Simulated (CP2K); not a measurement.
**C9H6N2 (SMILES C=N/C(C#CC)=C\C#CC#N) at rSCAN/ccGRB-D (core potential, ngrids 4)**

Aim: the energy difference between two shapes of C9H6N2 at rSCAN/ccGRB-D (core potential, ngrids 4), from 2 runs. 

The results are computed with CP2K 2026.2.

1 further run of the same task is left out (set aside as unsound or not needed).

## Step 1: Starting point

C9H6N2: 17 atoms, total charge 0, spin state singlet. SMILES: `C=N/C(C#CC)=C\C#CC#N`. The shape is that of a GFN2-xTB optimisation. This is one conformer, not always the lowest.

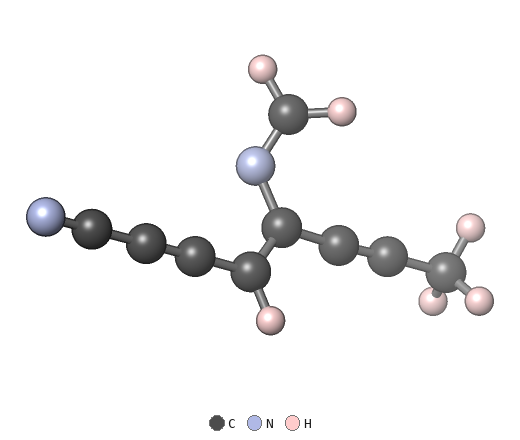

The structure, seen from a chosen angle (carbon dark grey, nitrogen light blue, hydrogen pink).

## Step 2: Energy and one-electron properties at rSCAN/ccGRB-D (core potential, ngrids 4)

File calc.inp:

```
&GLOBAL
  PROJECT_NAME calc
  RUN_TYPE ENERGY_FORCE
  PRINT_LEVEL MEDIUM
&END

&FORCE_EVAL
  METHOD Quickstep
  &DFT
    BASIS_SET_FILE_NAME BASIS_ccGRB_UZH
    POTENTIAL_FILE_NAME POTENTIAL_UZH
    # Quickstep
    &QS
      METHOD GAPW
      EPS_DEFAULT 1.0E-10
    &END
    &MGRID
      CUTOFF 250
      REL_CUTOFF 40
      NGRIDS 4
    &END
    &POISSON
      PERIODIC NONE
      POISSON_SOLVER WAVELET
    &END
    &SCF
      SCF_GUESS ATOMIC
      EPS_SCF 1.0E-07
      MAX_SCF 80
      ADDED_MOS 10
      &DIAGONALIZATION
        ALGORITHM STANDARD
      &END
      &MIXING
        METHOD PULAY_MIXING
        ALPHA 0.4
        NBUFFER 8
      &END
    &END
    &XC
      &XC_FUNCTIONAL
        &MGGA_X_RSCAN
        &END
        &MGGA_C_RSCAN
        &END
      &END
    &END
    &LOCALIZE
      METHOD CRAZY
      OPERATOR BERRY
      EPS_LOCALIZATION 1.0E-5
      # extra output
      &PRINT
        &WANNIER_CENTERS
          IONS+CENTERS T
          FILENAME =centres.xyz
        &END
        &WANNIER_SPREADS
          FILENAME =spreads.txt
        &END
      &END
    &END
    # extra output
    &PRINT
      &MOMENTS
        PERIODIC F
        REFERENCE COM
        MAX_MOMENT 2
      &END
      &MO ON
        ENERGIES T
        OCCUPATION_NUMBERS T
        NDIGITS 6
        &EACH
          QS_SCF 0
        &END
        ADD_LAST NUMERIC
      &END
      &HIRSHFELD OFF
      &END
      &EEQ_CHARGES ON
      &END
      &KINETIC_ENERGY ON
      &END
    &END
  &END
  &SUBSYS
    &CELL
      ABC 17.4 17.4 17.4
      PERIODIC NONE
    &END
    &COORD
      C     -0.211250     2.273420     0.024980
      N     -0.692840     1.200140    -0.412780
      C     -0.197420    -0.054740    -0.125940
      C      1.203040    -0.250100    -0.068260
      C      2.404100    -0.333120    -0.026310
      C      3.836450    -0.485890     0.034240
      C     -1.053480    -1.102840     0.025660
      C     -2.432330    -0.957820    -0.011580
      C     -3.642860    -0.841340    -0.046590
      C     -4.990760    -0.712250    -0.081840
      N     -6.137260    -0.602780    -0.106220
      H      0.609130     2.340560     0.745040
      H     -0.651570     3.199640    -0.314460
      H      4.310940     0.482510     0.191120
      H      4.201310    -0.910700    -0.901010
      H      4.107090    -1.152810     0.852760
      H     -0.662290    -2.091860     0.221170
    &END
    &TOPOLOGY
      &CENTER_COORDINATES
      &END
    &END
    &KIND C
      BASIS_SET ccGRB-D-q4
      POTENTIAL GTH-SCAN-q4
    &END
    &KIND N
      BASIS_SET ccGRB-D-q5
      POTENTIAL GTH-SCAN-q5
    &END
    &KIND H
      BASIS_SET ccGRB-D-q1
      POTENTIAL GTH-SCAN-q1
    &END
  &END
  &PRINT
    &FORCES ON
    &END
  &END
&END
```

Started as:

```sh
$ OMP_NUM_THREADS=4 cp2k.psmp -i calc.inp -o calc.out
```

Output:

```text
CP2K| version string:                                       CP2K version 2026.2
[...]
 GLOBAL| Method name                                                        CP2K
[...]
 GLOBAL| Run type                                                   ENERGY_FORCE
[...]
 DFT| Spin restricted Kohn-Sham (RKS) calculation                            RKS
 DFT| Multiplicity                                                             1
[...]
 DFT| Charge                                                                   0
[...]
 FUNCTIONAL| MGGA_X_RSCAN:
[...]
 FUNCTIONAL| MGGA_C_RSCAN:
[...]
 QS| Method:                                                                GAPW
[...]
 QS| Density cutoff [a.u.]:                                                125.0
[...]
 QS| Relative density cutoff [a.u.]:                                        20.0
[...]
                             - Atoms:                                         17
[...]
                             - Spherical basis functions:                    173
[...]
 Number of electrons:                                                         52
[...]
     1 NoMix/Diag. 0.40E+00    4.6     0.78378573       -73.5084850333 -7.35E+01
[...]
    40 Pulay/Diag. 0.40E+00    4.5     0.00000006       -74.2283550213 -4.62E-07
  *** SCF run converged in    40 steps ***
[...]
  Overlap energy of the core charge distribution:               0.00002954155017
  Self energy of the core charge distribution:               -179.21806313418563
  Core Hamiltonian energy:                                     53.98435785542423
  Hartree energy:                                             139.11423891800192
  Exchange-correlation energy:                                -22.16034290908273
[...]
                     Mulliken Population Analysis
 #  Atom  Element  Kind  Atomic population                           Net charge
       1     C        1          4.176841                             -0.176841
       2     N        2          5.056876                             -0.056876
       3     C        1          3.503984                              0.496016
       4     C        1          4.000155                             -0.000155
       5     C        1          3.999305                              0.000695
       6     C        1          4.357219                             -0.357219
       7     C        1          3.976892                              0.023108
       8     C        1          3.836019                              0.163981
       9     C        1          3.923108                              0.076892
      10     C        1          4.212956                             -0.212956
      11     N        2          5.250793                             -0.250793
      12     H        3          0.971943                              0.028057
[...]
  Dipole moment [Debye]
    X=  0.8273347E+01 Y=  0.9027792E+00 Z=  0.9185902E+00  Total=      8.3729978
  Quadrupole moment [Debye*Angstrom]
[...]
 ENERGY| Total FORCE_EVAL ( QS ) energy [hartree]            -74.228355244376985
 FORCES| Atomic forces [hartree/bohr]
 FORCES|   Atom     x               y               z               |f|
 FORCES|      1  1.34218229E-02  1.34449159E-02  1.14995361E-02   2.22069904E-02
 FORCES|      2 -3.00001627E-02 -1.99081375E-02 -2.25557428E-02   4.24865300E-02
 FORCES|      3  1.66427538E-02  3.10027638E-04  5.40132898E-04   1.66544023E-02
 FORCES|      4 -6.19463022E-02  5.73104411E-03 -2.61035299E-04   6.22113925E-02
 FORCES|      5  6.14478203E-02 -5.06150823E-03  2.27731746E-03   6.16979713E-02
 FORCES|      6 -1.14184759E-02  2.27456058E-03 -4.54660673E-04   1.16516923E-02
 FORCES|      7 -9.77320875E-03 -4.68846660E-04  7.51877687E-05   9.78473707E-03
 FORCES|      8  4.47363471E-02 -5.28221793E-03  9.76004424E-04   4.50576871E-02
 FORCES|      9 -4.18702088E-02  3.84047350E-03 -1.39857153E-03   4.20692242E-02
 FORCES|     10  8.28480470E-02 -8.25346630E-03  1.92197029E-03   8.32803252E-02
 FORCES|     11 -1.03599008E-01  9.97782343E-03 -2.46153679E-03   1.04107496E-01
 FORCES|     12  1.74472926E-02 -1.00440717E-03  1.34829265E-02   2.20727470E-02
 FORCES|     13 -1.10504845E-02  2.28484068E-02 -8.23688684E-03   2.66835006E-02
[...]
```

It took 3.2 min on 4 threads of Intel Xeon 6975P-C (Granite Rapids), shared host; peak memory 3.9 GiB.

Atomic charges (e):

```csv
atom,Mulliken
C1,-0.177
N2,-0.057
C3,+0.496
C4,-0.000
C5,+0.001
C6,-0.357
C7,+0.023
C8,+0.164
C9,+0.077
C10,-0.213
N11,-0.251
H12,+0.028
H13,+0.068
H14,+0.054
H15,+0.060
H16,+0.058
H17,+0.027
```

## Step 3: The distorted shape, same level

File calc.inp:

```
&GLOBAL
   PROJECT calc
   RUN_TYPE ENERGY_FORCE
   PRINT_LEVEL MEDIUM
&END GLOBAL

&FORCE_EVAL
   METHOD QUICKSTEP
   &DFT
      BASIS_SET_FILE_NAME BASIS_ccGRB_UZH
      POTENTIAL_FILE_NAME POTENTIAL_UZH
      &QS
         METHOD GAPW
         EPS_DEFAULT 1.0E-10
      &END QS
      ! plane-wave cutoff in Ry
      &MGRID
         CUTOFF 250
         REL_CUTOFF 40
         NGRIDS 4
      &END MGRID
      &POISSON
         PERIODIC NONE
         POISSON_SOLVER WAVELET
      &END POISSON
      ! SCF settings
      &SCF
         SCF_GUESS ATOMIC
         EPS_SCF 1.0E-07
         MAX_SCF 80
         ADDED_MOS 10
         &DIAGONALIZATION
            ALGORITHM STANDARD
         &END DIAGONALIZATION
         &MIXING
            METHOD PULAY_MIXING
            ALPHA 0.4
            NBUFFER 8
         &END MIXING
      &END SCF
      ! functional
      &XC
         &XC_FUNCTIONAL
            &MGGA_X_RSCAN
            &END MGGA_X_RSCAN
            &MGGA_C_RSCAN
            &END MGGA_C_RSCAN
         &END XC_FUNCTIONAL
      &END XC
      &LOCALIZE
         METHOD CRAZY
         OPERATOR BERRY
         EPS_LOCALIZATION 1.0E-5
         &PRINT
            &WANNIER_CENTERS
               IONS+CENTERS T
               FILENAME =centres.xyz
            &END WANNIER_CENTERS
            &WANNIER_SPREADS
               FILENAME =spreads.txt
            &END WANNIER_SPREADS
         &END PRINT
      &END LOCALIZE
      ! extra output
      &PRINT
         &MOMENTS
            PERIODIC F
            REFERENCE COM
            MAX_MOMENT 2
         &END MOMENTS
         &MO ON
            ENERGIES T
            OCCUPATION_NUMBERS T
            NDIGITS 6
            &EACH
               QS_SCF 0
            &END EACH
            ADD_LAST NUMERIC
         &END MO
         &HIRSHFELD OFF
         &END HIRSHFELD
         &EEQ_CHARGES ON
         &END EEQ_CHARGES
         &KINETIC_ENERGY ON
         &END KINETIC_ENERGY
      &END PRINT
   &END DFT
   ! atoms, cell and kinds
   &SUBSYS
      ! box in angstrom
      &CELL
         ABC 17.4 17.4 17.4
         PERIODIC NONE
      &END CELL
      &COORD
         C     -0.207931     2.252144     0.021590
         N     -0.711384     1.166488    -0.436339
         C     -0.201954    -0.031060    -0.120699
         C      1.179984    -0.279251    -0.048430
         C      2.413096    -0.342586    -0.056176
         C      3.810757    -0.511251     0.039115
         C     -0.993950    -1.117932     0.011514
         C     -2.444612    -0.986243     0.034768
         C     -3.599064    -0.838316    -0.041969
         C     -4.994001    -0.669784    -0.078651
         N     -6.131181    -0.611665    -0.104561
         H      0.587296     2.333698     0.713058
         H     -0.649201     3.219863    -0.341360
         H      4.294206     0.491461     0.215634
         H      4.169656    -0.932258    -0.928892
         H      4.092360    -1.122915     0.828126
         H     -0.678981    -2.085353     0.247184
      &END COORD
      &TOPOLOGY
         &CENTER_COORDINATES
         &END CENTER_COORDINATES
      &END TOPOLOGY
      &KIND C
         BASIS_SET ccGRB-D-q4
         POTENTIAL GTH-SCAN-q4
      &END KIND
      &KIND N
         BASIS_SET ccGRB-D-q5
         POTENTIAL GTH-SCAN-q5
      &END KIND
      &KIND H
         BASIS_SET ccGRB-D-q1
         POTENTIAL GTH-SCAN-q1
      &END KIND
   &END SUBSYS
   &PRINT
      &FORCES ON
      &END FORCES
   &END PRINT
&END FORCE_EVAL
```

Started as:

```sh
$ OMP_NUM_THREADS=4 cp2k.psmp -i calc.inp > calc.out 2>&1
```

Output:

```text
CP2K| version string:                                       CP2K version 2026.2
[...]
 GLOBAL| Method name                                                        CP2K
[...]
 GLOBAL| Run type                                                   ENERGY_FORCE
[...]
 DFT| Spin restricted Kohn-Sham (RKS) calculation                            RKS
 DFT| Multiplicity                                                             1
[...]
 DFT| Charge                                                                   0
[...]
 FUNCTIONAL| MGGA_X_RSCAN:
[...]
 FUNCTIONAL| MGGA_C_RSCAN:
[...]
 QS| Method:                                                                GAPW
[...]
 QS| Density cutoff [a.u.]:                                                125.0
[...]
 QS| Relative density cutoff [a.u.]:                                        20.0
[...]
                             - Atoms:                                         17
[...]
                             - Spherical basis functions:                    173
[...]
 Number of electrons:                                                         52
[...]
     1 NoMix/Diag. 0.40E+00    5.0     0.79330095       -73.4867391244 -7.35E+01
[...]
    36 Pulay/Diag. 0.40E+00    4.9     0.00000009       -74.1992513868  3.95E-07
  *** SCF run converged in    36 steps ***
[...]
  Overlap energy of the core charge distribution:               0.00004285374400
  Self energy of the core charge distribution:               -179.21806313418563
  Core Hamiltonian energy:                                     54.05295122496571
  Hartree energy:                                             139.08724918159277
  Exchange-correlation energy:                                -22.17467172608940
[...]
                     Mulliken Population Analysis
 #  Atom  Element  Kind  Atomic population                           Net charge
       1     C        1          4.169705                             -0.169705
       2     N        2          5.058928                             -0.058928
       3     C        1          3.526034                              0.473966
       4     C        1          3.970620                              0.029380
       5     C        1          3.980954                              0.019046
       6     C        1          4.372602                             -0.372602
       7     C        1          3.983344                              0.016656
       8     C        1          3.857576                              0.142424
       9     C        1          3.952365                              0.047635
      10     C        1          4.175656                             -0.175656
      11     N        2          5.233518                             -0.233518
      12     H        3          0.965426                              0.034574
[...]
  Dipole moment [Debye]
    X=  0.7996595E+01 Y=  0.1056325E+01 Z=  0.1009997E+01  Total=      8.1290494
  Quadrupole moment [Debye*Angstrom]
[...]
 ENERGY| Total FORCE_EVAL ( QS ) energy [hartree]            -74.199250143061434
 FORCES| Atomic forces [hartree/bohr]
 FORCES|   Atom     x               y               z               |f|
 FORCES|      1 -3.60731817E-02  1.50694927E-02 -3.41370850E-02   5.19009115E-02
 FORCES|      2 -2.38142238E-02  4.72033027E-02 -1.09034371E-02   5.39829045E-02
 FORCES|      3  2.69191029E-02 -4.29989747E-02  2.22559660E-03   5.07789642E-02
 FORCES|      4  1.72775497E-02  9.98682248E-03  3.71653187E-04   1.99596712E-02
 FORCES|      5 -2.84455985E-02  6.36925109E-04  5.37765544E-03   2.89564660E-02
 FORCES|      6  1.54428911E-02  4.24722827E-02 -4.49817129E-02   6.37630942E-02
 FORCES|      7 -8.88570141E-02  2.21362655E-02  3.29248521E-03   9.16320014E-02
 FORCES|      8  2.11354434E-01 -2.24131432E-02  2.11765830E-03   2.12550065E-01
 FORCES|      9 -2.07283731E-01  2.77734024E-02 -9.58314367E-03   2.09355544E-01
 FORCES|     10  1.60544018E-01 -1.61241910E-02  3.93745332E-03   1.61399736E-01
 FORCES|     11 -1.36524998E-01  1.03526861E-02 -3.36352206E-03   1.36958265E-01
 FORCES|     12  3.88968346E-02 -2.56575134E-03  3.26661895E-02   5.08588906E-02
 FORCES|     13 -1.21135781E-04 -4.47658946E-03  1.24135048E-03   4.64709351E-03
[...]
```

It took 3 min on 4 threads of Intel Xeon 6975P-C (Granite Rapids), shared host; peak memory 3.9 GiB.

Atomic charges (e):

| atom | Mulliken |
| --- | --- |
| C1 | -0.170 |
| N2 | -0.059 |
| C3 | +0.474 |
| C4 | +0.029 |
| C5 | +0.019 |
| C6 | -0.373 |
| C7 | +0.017 |
| C8 | +0.142 |
| C9 | +0.048 |
| C10 | -0.176 |
| N11 | -0.234 |
| H12 | +0.035 |
| H13 | +0.072 |
| H14 | +0.056 |
| H15 | +0.063 |
| H16 | +0.044 |
| H17 | +0.012 |

## Step 4: What came out

At rSCAN/ccGRB-D (core potential, ngrids 4):

```
                                 quantity         value
                first shape: total energy  -74.22836 Eh
               first shape: dipole moment        8.37 D
                 first shape: HOMO energy      -6.01 eV
                 first shape: LUMO energy      -3.43 eV
               first shape: HOMO–LUMO gap       2.58 eV
    first shape: largest force on an atom    5.353 eV/Å
            distorted shape: total energy  -74.19925 Eh
           distorted shape: dipole moment        8.13 D
             distorted shape: HOMO energy      -6.04 eV
             distorted shape: LUMO energy      -3.36 eV
           distorted shape: HOMO–LUMO gap       2.68 eV
distorted shape: largest force on an atom   10.930 eV/Å
   energy change with the atoms displaced      0.792 eV
```

What this shows: With the atoms displaced the energy rises by 0.79 eV (76.4 kJ/mol). The first shape isn't relaxed at this level, so the change isn't measured from a minimum. The largest force (first shape) is 5.35 eV/Å: the shape isn't a stationary point for this species at this level.
